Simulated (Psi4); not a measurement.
Run report: SiNH$_{4}$S, optimise calculation

System: SiNH$_{4}$S, multiplicity 2, SMILES N[SiH2][S].
Method: SVWN-RPA/6-31G*, UKS (Psi4 1.11).

The run did not end well. The geometry comes from this level: PBE0-D4/def2-TZVP.

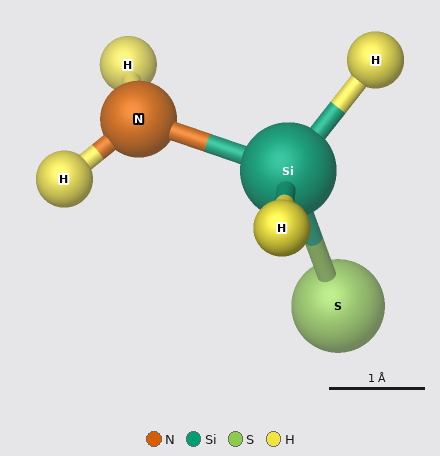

*The structure as given in the input (ball-and-stick view, seen at a tilt).*

Outcome:

- outcome: not converged
- hardware: 1 thread of Intel Xeon @ 2.90GHz (Ice Lake), 16 GiB of memory available, shared host
- wall time: 25 s
- peak memory: 0.29 GiB

What went wrong:

The run did not converge: “psi4.driver.p4util.exceptions.SCFConvergenceError: Could not converge SCF iterations in 100 iterations.” Its last values are not results.

Input file (h4nssi_ase.py):
```python
import numpy as np
from ase.calculators.psi4 import Psi4
from ase.io import read
from ase.optimize import LBFGS

mol = read('h4nssi.xyz')
calc = Psi4(atoms=mol, method='svwn', basis='6-31G*', memory='1600MB', num_threads=1, charge=0, multiplicity=2, label='calc', reference='uks')
mol.calc = calc

opt = LBFGS(mol)
done = opt.run(fmax=0.02, steps=40)
print('converged:', done)
for s, p in zip(mol.symbols, mol.positions):
    print(f'{s:2s} {p[0]:12.6f} {p[1]:12.6f} {p[2]:12.6f}')
```

File h4nssi.xyz:
```
7
H4NSSi
N     -0.745300     0.024700    -0.769600
Si     0.651700    -0.008000     0.239500
S     -0.104200    -0.184300     2.215000
H     -1.342400     0.837600    -0.753400
H     -1.289700    -0.817300    -0.880200
H      1.406500     1.253500     0.044800
H      1.484600    -1.174200    -0.141800
```

Run as:
```bash
python h4nssi_ase.py
```

The program's output:
```
gradient() will perform analytic gradient computation.

   => Loading Basis Set <=

    Name: 6-31G*
    Role: ORBITAL
    Keyword: BASIS

         ---------------------------------------------------------
                                   SCF
                              UKS Reference
                        1 Threads,   1525 MiB Core
         ---------------------------------------------------------

  ==> Geometry <==

    Molecular point group: c1
    Full point group: C1

    Geometry (in Angstrom), charge = 0, multiplicity = 2:

       Center              X                  Y                   Z               Mass
    ------------   -----------------  -----------------  -----------------  -----------------
         N           -0.805897646940     0.097407972157    -1.603081577754    14.003074004430
         SI           0.591102353060     0.064707972157    -0.593981577754    27.976926534650
         S           -0.164797646940    -0.111592027843     1.381518422246    31.972071174400
         H           -1.402997646940     0.910307972157    -1.586881577754     1.007825032230
         H           -1.350297646940    -0.744592027843    -1.713681577754     1.007825032230
         H            1.345902353060     1.326207972157    -0.788681577754     1.007825032230
         H            1.424002353060    -1.101492027843    -0.975281577754     1.007825032230

  Running in c1 symmetry.

  Rotational constants: A =      0.53135  B =      0.14156  C =      0.11868 [cm^-1]
  Rotational constants: A =  15929.49855  B =   4243.96550  C =   3557.81545 [MHz]
  Nuclear repulsion =  143.544420489050566

  Charge       = 0
  Multiplicity = 2
  Electrons    = 41
  Nalpha       = 21
  Nbeta        = 20

  ==> Algorithm <==

  SCF Algorithm Type is DF.
  DIIS enabled.
  MOM disabled.
  Fractional occupation disabled.
  Guess Type is SAD.
  Energy threshold   = 1.00e-08
  Density threshold  = 1.00e-08
  Integral threshold = 1.00e-12

  ==> Primary Basis <==

  Basis Set: 6-31G*
    Blend: 6-31G*
    Number of shells: 30
    Number of basis functions: 61
    Number of Cartesian functions: 61
    Spherical Harmonics?: false
    Max angular momentum: 2

  ==> DFT Potential <==

   => LibXC <=

    Version 7.1.2

   => Composite Functional: SVWN <=

    Slater exchange
    Vosko, Wilk & Nusair (VWN5_RPA)

    Deriv               =              1
    GGA                 =          FALSE
    Meta                =          FALSE

    Exchange Hybrid     =          FALSE
    MP2 Hybrid          =          FALSE

   => Exchange Functionals <=

    1.0000         XC_LDA_X

   => Correlation Functionals <=

    1.0000   XC_LDA_C_VWN_RPA

   => LibXC Density Thresholds  <==

    XC_LDA_C_VWN_RPA:  1.00E-15
    XC_LDA_X:  1.00E-15

   => Molecular Quadrature <=

    Radial Scheme          =       TREUTLER
    Pruning Scheme         =           NONE
    Nuclear Scheme         =       TREUTLER

    Blocking Scheme        =         OCTREE
    BS radius alpha        =              1
    Pruning alpha          =              1
    Radial Points          =             75
    Spherical Points       =            302
    Total Points           =         151219
    Total Blocks           =           1197
    Max Points             =            256
    Max Functions          =             61
    Weights Tolerance      =       1.00E-15

   => Loading Basis Set <=

    Name: (6-31G* AUX)
    Role: JKFIT
    Keyword: DF_BASIS_SCF

  ==> Integral Setup <==

  DFHelper Memory: AOs need 0.014 GiB; user supplied 1.060 GiB.
  SCF_SUBTYPE=INCORE selected. In-core MEM_DF algorithm will be used.
  Using in-core AOs.

  ==> MemDFJK: Density-Fitted J/K Matrices <==

    J tasked:                   Yes
    K tasked:                    No
    wK tasked:                   No
    Memory [MiB]:              1085
    Algorithm:                 Core
    Schwarz Cutoff:           1E-12
    Mask sparsity (%):       0.4837
    Fitting Condition:        1E-10

   => Auxiliary Basis Set <=

  Basis Set: (6-31G* AUX)
    Blend: CC-PVDZ-JKFIT
    Number of shells: 132
    Number of basis functions: 441
    Number of Cartesian functions: 441
    Spherical Harmonics?: false
    Max angular momentum: 3

  Cached 100.0% of DFT collocation blocks in 0.058 [GiB].

  Minimum eigenvalue in the overlap matrix is 8.6320936634E-03.
  Reciprocal condition number of the overlap matrix is 1.4299349178E-03.
    Using symmetric orthogonalization.

  ==> Pre-Iterations <==

  SCF Guess: Superposition of Atomic Densities via on-the-fly atomic UHF (no occupation information).

   -------------------------
    Irrep   Nso     Nmo
   -------------------------
     A         61      61
   -------------------------
    Total      61      61
   -------------------------

  ==> Iterations <==

                           Total Energy        Delta E     RMS |[F,P]|

   @DF-UKS iter SAD:  -742.28894947635081   -7.42289e+02   0.00000e+00
   @DF-UKS iter   1:  -742.25353882212710    3.54107e-02   1.44828e-02 ADIIS/DIIS
   @DF-UKS iter   2:  -740.56758123328700    1.68596e+00   2.78944e-02 ADIIS/DIIS
   @DF-UKS iter   3:  -742.53016793186237   -1.96259e+00   5.28801e-03 ADIIS/DIIS
   @DF-UKS iter   4:  -742.49051430938482    3.96536e-02   6.54434e-03 ADIIS/DIIS
   @DF-UKS iter   5:  -742.59866069522241   -1.08146e-01   2.30276e-03 ADIIS/DIIS
   @DF-UKS iter   6:  -742.61046133575758   -1.18006e-02   1.90779e-03 ADIIS/DIIS
   @DF-UKS iter   7:  -742.61509627992223   -4.63494e-03   1.35800e-03 ADIIS/DIIS
   @DF-UKS iter   8:  -742.61836202160316   -3.26574e-03   8.63939e-04 ADIIS/DIIS
   @DF-UKS iter   9:  -742.62026439933777   -1.90238e-03   1.60792e-04 ADIIS/DIIS
[... 81 lines of further cycles ...]
   @DF-UKS iter  91:  -742.62030178826410   -1.09914e-02   9.18966e-05 DIIS
   @DF-UKS iter  92:  -742.62031830210231   -1.65138e-05   7.84782e-05 DIIS
   @DF-UKS iter  93:  -742.61368801102844    6.63029e-03   1.12766e-03 ADIIS/DIIS
   @DF-UKS iter  94:  -742.61570853573289   -2.02052e-03   9.15676e-04 ADIIS/DIIS
   @DF-UKS iter  95:  -742.62031394760356   -4.60541e-03   8.28772e-05 DIIS
   @DF-UKS iter  96:  -742.60411549525418    1.61985e-02   1.83621e-03 ADIIS/DIIS
   @DF-UKS iter  97:  -742.60429586354360   -1.80368e-04   1.82405e-03 ADIIS/DIIS
   @DF-UKS iter  98:  -742.61294521156685   -8.64935e-03   1.19674e-03 ADIIS/DIIS
   @DF-UKS iter  99:  -742.60554165766519    7.40355e-03   1.75180e-03 ADIIS/DIIS
   @DF-UKS iter 100:  -742.60669872605240   -1.15707e-03   1.67731e-03 ADIIS/DIIS

PsiException: Could not converge SCF iterations in 100 iterations.

  Failed to converge.
```

Standard output:
```
Traceback (most recent call last):
  [frames left out]
psi4.driver.p4util.exceptions.SCFConvergenceError: Could not converge SCF iterations in 100 iterations.
```
